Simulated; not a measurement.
## Geometry relaxation, with input and output: C$_{6}$H$_{3}$F$_{4}$ (charge +1)

The run: geometry relaxation of C$_{6}$H$_{3}$F$_{4}$, charge +1. Method and program: RKS PBE0-D4/def2-SVP.

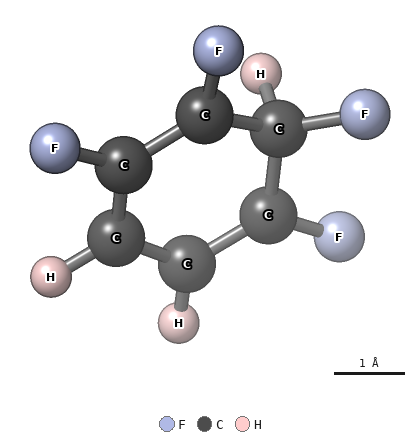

**Figure 1.** The structure as given in the input (ball-and-stick view, seen at a tilt). Bond lengths as drawn: C–C 1.36 to 1.49 Å, C–F 1.28 to 1.34 Å and C–H 1.08 to 1.12 Å.

Input file:
```yaml
crystal:
  periodic: [false, false, false]
  atoms:
    - { symbol: F, position_ang: [0.94911351, 2.56578559, 0.46929509] }
    - { symbol: C, position_ang: [0.72824997, 1.2901229, 0.28023358] }
    - { symbol: C, position_ang: [-0.54672444, 0.80120425, 0.23028121] }
    - { symbol: F, position_ang: [-1.5821905, 1.54831185, 0.35047992] }
    - { symbol: C, position_ang: [-0.78509494, -0.66595432, 0.14215865] }
    - { symbol: F, position_ang: [-1.90460239, -0.98764049, -0.5161443] }
    - { symbol: C, position_ang: [0.40808823, -1.46289441, -0.26012173] }
    - { symbol: F, position_ang: [0.17208388, -2.68714819, -0.5694912] }
    - { symbol: C, position_ang: [1.66541709, -0.94527118, -0.20809307] }
    - { symbol: C, position_ang: [1.80178736, 0.41974751, 0.0607902] }
    - { symbol: H, position_ang: [-0.89191653, -0.95338205, 1.22028345] }
    - { symbol: H, position_ang: [2.52854943, -1.56506633, -0.41690139] }
    - { symbol: H, position_ang: [2.79607936, 0.85896483, 0.08322958] }
total_charge: 1
basis:
  gaussian: { orbitals: def2-SVP }
hamiltonian:
  xc: pbe0
  dispersion: d4
relax:
  f_tol: 0.004
  max_steps: 80
```

Launched with:
```bash
dft run input.yaml --threads 4 --pin off --max-ram 10240MiB --backend cpu --events-out ev --progress --plain --runs-dir out
```

What the program printed:
```
The last accepted step is kept in [file] (removed where the run ends without a failure and the disk answers)
Engine: dft, x86_64-unknown-linux-gnu
Functional definition: PBE0
  parameter a = 0.25
  parameter kappa = 0.804
  parameter beta = 0.06672455060314922
  exchange = (1 - a)*pbe_x(kappa = kappa, mu = beta*pi^2/3) + a*exact_x
  correlation = pbe_c(beta = beta)
1731 factors; integrals over basis functions are off by at most 4.2e-4 eV
mean field evaluation 1: about -17092.1566 eV, gradient 5.3e1 eV
mean field evaluation 2: about -17091.6888 eV, gradient 5.6e1 eV
mean field evaluation 4: about -17097.4689 eV, gradient 2.7e0 eV
mean field evaluation 8: about -17097.5688 eV, gradient 3.9e-1 eV
mean field evaluation 16: about -17097.5692 eV, gradient 1.2e-4 eV
mean field -17097.56916195 eV, -628.3240775529 hartree, gradient 1.6e-5 eV, S^2 0.000000; 0 other end points of the search recorded, 0 dependent functions left out
the calculation of the forces begins
reference -17097.56918002 eV, -628.3240782172 hartree; 37, 37 occupied and 118, 118 virtual orbitals, 1731 factors
relax step   1: F+E_penalty+E_count = -17097.84729326 eV  Δ(F+E_penalty+E_count) = +0.000e0 eV  max|allowed force component| = 5.791e-1 eV/Å  Δτ_max = 0.0000 Å  (31 SCF iters, accepted)
these checks for a lower state are left out or cut short: starts, cluster_reference, orbital_swaps, neighbouring_geometries, increment
1731 factors; integrals over basis functions are off by at most 4.2e-4 eV
mean field -17097.58158451 eV, -628.3245340736 hartree, gradient 9.2e-6 eV, S^2 0.000000; 0 other end points of the search recorded, 0 dependent functions left out
the calculation of the forces begins
reference -17097.58160260 eV, -628.3245347384 hartree; 37, 37 occupied and 118, 118 virtual orbitals, 1731 factors
relax step   2: F+E_penalty+E_count = -17097.85926269 eV  Δ(F+E_penalty+E_count) = -1.197e-2 eV  max|allowed force component| = 2.353e-1 eV/Å  Δτ_max = 0.0122 Å  (34 SCF iters, accepted)
these checks for a lower state are left out or cut short: starts, cluster_reference, orbital_swaps, neighbouring_geometries, increment
1731 factors; integrals over basis functions are off by at most 4.3e-4 eV
mean field evaluation 32: about -17097.5834 eV, gradient 9.3e-6 eV
mean field -17097.58341200 eV, -628.3246012329 hartree, gradient 9.3e-6 eV, S^2 0.000000; 0 other end points of the search recorded, 0 dependent functions left out
the calculation of the forces begins
reference -17097.58343012 eV, -628.3246018987 hartree; 37, 37 occupied and 118, 118 virtual orbitals, 1731 factors
relax step   3: F+E_penalty+E_count = -17097.86088631 eV  Δ(F+E_penalty+E_count) = -1.624e-3 eV  max|allowed force component| = 3.352e-2 eV/Å  Δτ_max = 0.0115 Å  (34 SCF iters, accepted)
these checks for a lower state are left out or cut short: starts, cluster_reference, orbital_swaps, neighbouring_geometries, increment
1731 factors; integrals over basis functions are off by at most 4.3e-4 eV
mean field -17097.58369193 eV, -628.3246115200 hartree, gradient 1.8e-5 eV, S^2 0.000000; 0 other end points of the search recorded, 0 dependent functions left out
the calculation of the forces begins
reference -17097.58371004 eV, -628.3246121856 hartree; 37, 37 occupied and 118, 118 virtual orbitals, 1731 factors
relax step   4: F+E_penalty+E_count = -17097.86119937 eV  Δ(F+E_penalty+E_count) = -3.131e-4 eV  max|allowed force component| = 3.258e-2 eV/Å  Δτ_max = 0.0071 Å  (26 SCF iters, accepted)
these checks for a lower state are left out or cut short: starts, cluster_reference, orbital_swaps, neighbouring_geometries, increment
1731 factors; integrals over basis functions are off by at most 4.3e-4 eV
mean field -17097.58386258 eV, -628.3246177914 hartree, gradient 2.6e-5 eV, S^2 0.000000; 0 other end points of the search recorded, 0 dependent functions left out
the calculation of the forces begins
reference -17097.58388069 eV, -628.3246184566 hartree; 37, 37 occupied and 118, 118 virtual orbitals, 1731 factors
relax step   5: F+E_penalty+E_count = -17097.86142151 eV  Δ(F+E_penalty+E_count) = -2.221e-4 eV  max|allowed force component| = 3.306e-2 eV/Å  Δτ_max = 0.0089 Å  (26 SCF iters, accepted)
these checks for a lower state are left out or cut short: starts, cluster_reference, orbital_swaps, neighbouring_geometries, increment
1731 factors; integrals over basis functions are off by at most 4.3e-4 eV
mean field -17097.58391514 eV, -628.3246197230 hartree, gradient 2.1e-5 eV, S^2 0.000000; 0 other end points of the search recorded, 0 dependent functions left out
the calculation of the forces begins
reference -17097.58393324 eV, -628.3246203878 hartree; 37, 37 occupied and 118, 118 virtual orbitals, 1731 factors
relax step   6: F+E_penalty+E_count = -17097.86150428 eV  Δ(F+E_penalty+E_count) = -8.277e-5 eV  max|allowed force component| = 1.186e-2 eV/Å  Δτ_max = 0.0081 Å  (26 SCF iters, accepted)
these checks for a lower state are left out or cut short: starts, cluster_reference, orbital_swaps, neighbouring_geometries, increment
1731 factors; integrals over basis functions are off by at most 4.3e-4 eV
mean field -17097.58391681 eV, -628.3246197843 hartree, gradient 5.9e-5 eV, S^2 0.000000; 0 other end points of the search recorded, 0 dependent functions left out
the calculation of the forces begins
reference -17097.58393490 eV, -628.3246204490 hartree; 37, 37 occupied and 118, 118 virtual orbitals, 1731 factors
relax step   7: F+E_penalty+E_count = -17097.86151177 eV  Δ(F+E_penalty+E_count) = -7.491e-6 eV  max|allowed force component| = 6.132e-3 eV/Å  Δτ_max = 0.0010 Å  (22 SCF iters, accepted)
these checks for a lower state are left out or cut short: starts, cluster_reference, orbital_swaps, neighbouring_geometries, increment
1731 factors; integrals over basis functions are off by at most 4.3e-4 eV
mean field -17097.58392302 eV, -628.3246200124 hartree, gradient 2.8e-5 eV, S^2 0.000000; 0 other end points of the search recorded, 0 dependent functions left out
the calculation of the forces begins
reference -17097.58394111 eV, -628.3246206772 hartree; 37, 37 occupied and 118, 118 virtual orbitals, 1731 factors
relax step   8: F+E_penalty+E_count = -17097.86151487 eV  Δ(F+E_penalty+E_count) = -3.099e-6 eV  max|allowed force component| = 7.820e-4 eV/Å  Δτ_max = 0.0006 Å  (22 SCF iters, accepted)
1731 factors; integrals over basis functions are off by at most 4.3e-4 eV
mean field evaluation 64: about -17096.9477 eV, gradient 1.5e1 eV
```

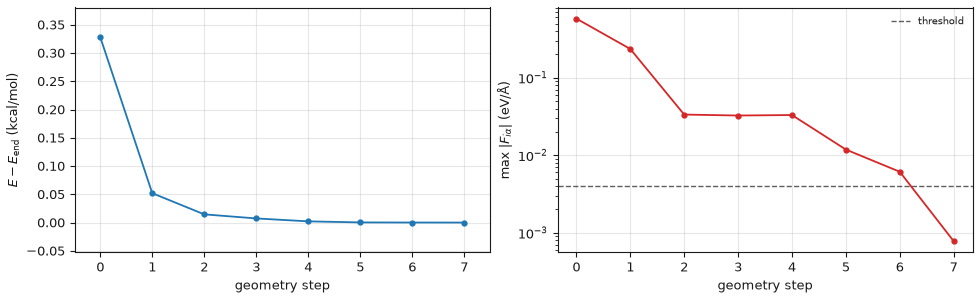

**Figure 2.** Progress of the relaxation, step by step (the first geometry is step 0 here and step 1 in the log).

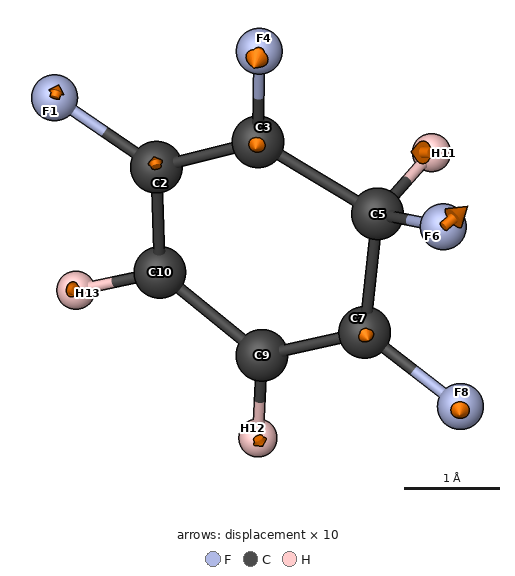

**Figure 3.** The starting structure with the displacements as orange arrows, magnified 10 times (ball-and-stick view, seen at a tilt). The two geometries are laid on each other by the best rigid fit. The largest move after the best rigid fit is that of F6, 0.038 Å. By element the largest moves are F 0.038 Å, H 0.033 Å, C 0.018 Å. Among the contacts that change: C2–C3 1.366 → 1.377 Å, C9–H12 1.083 → 1.092 Å, C10–H13 1.087 → 1.096 Å, C7–C9 1.361 → 1.370 Å. Over 7 geometry steps the energy falls by 0.33 kcal/mol. Largest force component: 0.58 eV/Å at the start, 0.00078 eV/Å at the end. (Atoms are counted from 1 in the order of the input.)

```
mean field -17097.58392302 eV, -628.3246200124 hartree, gradient 2.8e-5 eV, S^2 0.000000; 1 other end points of the search recorded, 0 dependent functions left out
the calculation of the forces begins
reference -17097.58394111 eV, -628.3246206772 hartree; 37, 37 occupied and 118, 118 virtual orbitals, 1731 factors
Total energy: -17097.86153296 eV, -628.3348219895 hartree
Atom 0 at     0.943336     2.568850     0.484031 Å, force     0.000169     0.000609     0.000112 eV/Å
Atom 1 at     0.729510     1.296774     0.292706 Å, force    -0.000466    -0.000643    -0.000335 eV/Å
Atom 2 at    -0.553205     0.803307     0.213150 Å, force    -0.000054     0.000067     0.000577 eV/Å
Atom 3 at    -1.588226     1.549501     0.318962 Å, force    -0.000284     0.000303    -0.000023 eV/Å
Atom 4 at    -0.789853    -0.667215     0.138420 Å, force     0.000775     0.000145    -0.000210 eV/Å
Atom 5 at    -1.919741    -1.000082    -0.484150 Å, force    -0.000339    -0.000457    -0.000226 eV/Å
Atom 6 at     0.400581    -1.467318    -0.273450 Å, force    -0.000782     0.000469     0.000354 eV/Å
Atom 7 at     0.162642    -2.686393    -0.589762 Å, force     0.000016    -0.000267    -0.000307 eV/Å
Atom 8 at     1.666615    -0.949181    -0.203435 Å, force     0.000435    -0.000007    -0.000063 eV/Å
Atom 9 at     1.806457     0.421771     0.066130 Å, force     0.000449    -0.000343    -0.000404 eV/Å
Atom 10 at    -0.863056    -0.941485     1.230534 Å, force    -0.000034     0.000081     0.000190 eV/Å
Atom 11 at     2.534770    -1.576369    -0.417639 Å, force     0.000096    -0.000137     0.000129 eV/Å
Atom 12 at     2.809010     0.864620     0.090503 Å, force     0.000019     0.000180     0.000207 eV/Å
Dipole moment:     0.768744    -0.260304     0.224004 e Å
```

Trajectory as extended XYZ (Å, eV, eV/Å), 8 frames, from step=1 to step=8:
```
13
Properties=species:S:1:pos:R:3:forces:R:3 step=1 energy=-17097.84729
F     0.9491    2.5658    0.4693   -0.0420  -0.1412  -0.0316
C     0.7282    1.2901    0.2802    0.2485   0.5791   0.2153
C    -0.5467    0.8012    0.2303   -0.4859  -0.0416  -0.1177
F    -1.5822    1.5483    0.3505    0.0840  -0.0637  -0.0004
C    -0.7851   -0.6660    0.1422   -0.2268  -0.0424  -0.1850
F    -1.9046   -0.9876   -0.5161    0.1342   0.0345   0.0794
C     0.4081   -1.4629   -0.2601   -0.3704  -0.3640  -0.1576
F     0.1721   -2.6871   -0.5695    0.0061   0.1168   0.0358
C     1.6654   -0.9453   -0.2081    0.1161   0.0652   0.1071
C     1.8018    0.4197    0.0608   -0.0185  -0.0452  -0.0671
H    -0.8919   -0.9534    1.2203   -0.0014  -0.0449   0.1895
H     2.5285   -1.5651   -0.4169    0.2617  -0.2038  -0.0751
H     2.7961    0.8590    0.0832    0.2945   0.1511   0.0075
13
Properties=species:S:1:pos:R:3:forces:R:3 step=2 energy=-17097.85926
F     0.9470    2.5693    0.4743   -0.0280  -0.0863   0.0003
C     0.7296    1.2947    0.2886    0.0943   0.2353   0.0268
C    -0.5505    0.8024    0.2224   -0.1526  -0.0127   0.0252
F    -1.5857    1.5474    0.3449    0.0332  -0.0151  -0.0257
C    -0.7889   -0.6671    0.1415   -0.1084  -0.0144  -0.1259
F    -1.9089   -0.9907   -0.5108    0.0583   0.0153   0.0503
C     0.4039   -1.4651   -0.2665   -0.0854  -0.1647   0.0021
F     0.1668   -2.6885   -0.5720    0.0061   0.0597  -0.0062
C     1.6680   -0.9483   -0.2046    0.0296   0.0443   0.0032
C     1.8061    0.4227    0.0589    0.0022  -0.0425   0.0147
H    -0.8900   -0.9526    1.2252    0.0207  -0.0043   0.0592
H     2.5351   -1.5732   -0.4178    0.0601  -0.0547  -0.0158
H     2.8063    0.8656    0.0819    0.0699   0.0401  -0.0083
13
Properties=species:S:1:pos:R:3:forces:R:3 step=3 energy=-17097.86089
F     0.9457    2.5700    0.4801   -0.0097  -0.0132  -0.0013
C     0.7301    1.2975    0.2915    0.0192   0.0034   0.0186
C    -0.5525    0.8031    0.2207    0.0131  -0.0116   0.0006
F    -1.5875    1.5485    0.3336    0.0035   0.0007  -0.0080
C    -0.7906   -0.6678    0.1413   -0.0258  -0.0052  -0.0272
F    -1.9116   -0.9936   -0.5044    0.0194   0.0035   0.0229
C     0.4025   -1.4683   -0.2651    0.0139  -0.0006  -0.0280
F     0.1644   -2.6882   -0.5790    0.0008   0.0092   0.0052
C     1.6688   -0.9495   -0.2038   -0.0042   0.0159   0.0291
C     1.8079    0.4227    0.0634   -0.0104  -0.0081  -0.0335
H    -0.8857   -0.9498    1.2288    0.0146   0.0083   0.0076
H     2.5374   -1.5763   -0.4200   -0.0175   0.0083   0.0031
H     2.8100    0.8685    0.0788   -0.0167  -0.0106   0.0109
13
Properties=species:S:1:pos:R:3:forces:R:3 step=4 energy=-17097.86120
F     0.9448    2.5696    0.4816   -0.0020   0.0121   0.0021
C     0.7300    1.2978    0.2918    0.0028  -0.0326  -0.0055
C    -0.5527    0.8031    0.2185    0.0201  -0.0064   0.0011
F    -1.5876    1.5486    0.3294   -0.0047   0.0050  -0.0028
C    -0.7905   -0.6678    0.1407    0.0000   0.0057  -0.0224
F    -1.9137   -0.9954   -0.4984   -0.0042  -0.0008   0.0118
C     0.4017   -1.4678   -0.2690    0.0160   0.0110   0.0152
F     0.1639   -2.6877   -0.5816   -0.0019  -0.0087  -0.0067
C     1.6681   -0.9494   -0.2038   -0.0070   0.0101  -0.0030
C     1.8073    0.4229    0.0618   -0.0032  -0.0013   0.0178
H    -0.8790   -0.9475    1.2299    0.0139   0.0050  -0.0047
H     2.5366   -1.5768   -0.4186   -0.0139   0.0090   0.0028
H     2.8099    0.8672    0.0836   -0.0158  -0.0081  -0.0057
13
Properties=species:S:1:pos:R:3:forces:R:3 step=5 energy=-17097.86142
F     0.9440    2.5692    0.4834    0.0019   0.0147   0.0027
C     0.7299    1.2974    0.2927   -0.0031  -0.0331  -0.0096
C    -0.5527    0.8031    0.2154    0.0051  -0.0004   0.0081
F    -1.5877    1.5490    0.3235   -0.0043   0.0035  -0.0025
C    -0.7902   -0.6677    0.1397    0.0121   0.0072  -0.0151
F    -1.9166   -0.9978   -0.4912   -0.0097  -0.0024   0.0053
C     0.4012   -1.4675   -0.2718    0.0019   0.0084   0.0240
F     0.1634   -2.6872   -0.5853   -0.0010  -0.0091  -0.0090
C     1.6672   -0.9492   -0.2037   -0.0045   0.0000  -0.0074
C     1.8067    0.4222    0.0640    0.0018   0.0102   0.0109
H    -0.8708   -0.9442    1.2306    0.0067   0.0016  -0.0068
H     2.5353   -1.5765   -0.4184   -0.0026   0.0031   0.0014
H     2.8091    0.8658    0.0869   -0.0041  -0.0038  -0.0020
13
Properties=species:S:1:pos:R:3:forces:R:3 step=6 energy=-17097.86150
F     0.9433    2.5690    0.4844    0.0012   0.0008   0.0002
C     0.7296    1.2970    0.2929   -0.0029  -0.0086  -0.0047
C    -0.5530    0.8032    0.2132   -0.0065   0.0041  -0.0020
F    -1.5881    1.5495    0.3185    0.0019  -0.0026   0.0015
C    -0.7899   -0.6673    0.1386    0.0064   0.0007  -0.0005
F    -1.9197   -1.0000   -0.4844    0.0013  -0.0004   0.0017
C     0.4007   -1.4676   -0.2731   -0.0097   0.0047  -0.0040
F     0.1628   -2.6867   -0.5895    0.0012   0.0010   0.0020
C     1.6665   -0.9491   -0.2037   -0.0001  -0.0046  -0.0013
C     1.8063    0.4218    0.0655    0.0042   0.0054   0.0119
H    -0.8632   -0.9413    1.2308   -0.0016  -0.0009  -0.0004
H     2.5346   -1.5762   -0.4182    0.0027  -0.0006   0.0000
H     2.8089    0.8644    0.0909    0.0018   0.0011  -0.0045
13
Properties=species:S:1:pos:R:3:forces:R:3 step=7 energy=-17097.86151
F     0.9433    2.5688    0.4843    0.0003   0.0004  -0.0010
C     0.7295    1.2968    0.2926   -0.0007  -0.0012   0.0030
C    -0.5532    0.8033    0.2130   -0.0015   0.0014  -0.0003
F    -1.5882    1.5495    0.3186    0.0003  -0.0001   0.0001
C    -0.7898   -0.6672    0.1383    0.0015   0.0013  -0.0012
F    -1.9200   -1.0002   -0.4837   -0.0010  -0.0005  -0.0006
C     0.4005   -1.4672   -0.2739   -0.0024  -0.0009   0.0060
F     0.1626   -2.6864   -0.5900    0.0002  -0.0001  -0.0019
C     1.6665   -0.9492   -0.2034    0.0012  -0.0011  -0.0002
C     1.8064    0.4217    0.0665    0.0010   0.0019  -0.0061
H    -0.8625   -0.9413    1.2305   -0.0001  -0.0010   0.0000
H     2.5347   -1.5764   -0.4173    0.0007  -0.0002  -0.0006
H     2.8090    0.8646    0.0904    0.0005   0.0000   0.0028
13
Properties=species:S:1:pos:R:3:forces:R:3 step=8 energy=-17097.86152
F     0.9433    2.5688    0.4840    0.0002   0.0006   0.0001
C     0.7295    1.2968    0.2927   -0.0005  -0.0006  -0.0003
C    -0.5532    0.8033    0.2132   -0.0001   0.0001   0.0006
F    -1.5882    1.5495    0.3190   -0.0003   0.0003   0.0000
C    -0.7899   -0.6672    0.1384    0.0008   0.0001  -0.0002
F    -1.9197   -1.0001   -0.4842   -0.0003  -0.0005  -0.0002
C     0.4006   -1.4673   -0.2735   -0.0008   0.0005   0.0004
F     0.1626   -2.6864   -0.5898    0.0000  -0.0003  -0.0003
C     1.6666   -0.9492   -0.2034    0.0004   0.0000  -0.0001
C     1.8065    0.4218    0.0661    0.0004  -0.0003  -0.0004
H    -0.8631   -0.9415    1.2305    0.0000   0.0001   0.0002
H     2.5348   -1.5764   -0.4176    0.0001  -0.0001   0.0001
H     2.8090    0.8646    0.0905    0.0000   0.0002   0.0002
```

Results in brief:

```tsv
quantity	value
outcome	converged
total energy	−17097.8615 eV
mean-field energy	−17097.5839 eV
SCF solution under orbital rotations	stable
largest force (length of the vector) at the end	0.001 eV/Å
hardware	4 threads of Intel Xeon @ 2.50GHz (Skylake/Cascade Lake), 189 GiB of memory available, shared host
wall time	63 s (CPU time 3.8 min)
peak memory	0.53 GiB
```
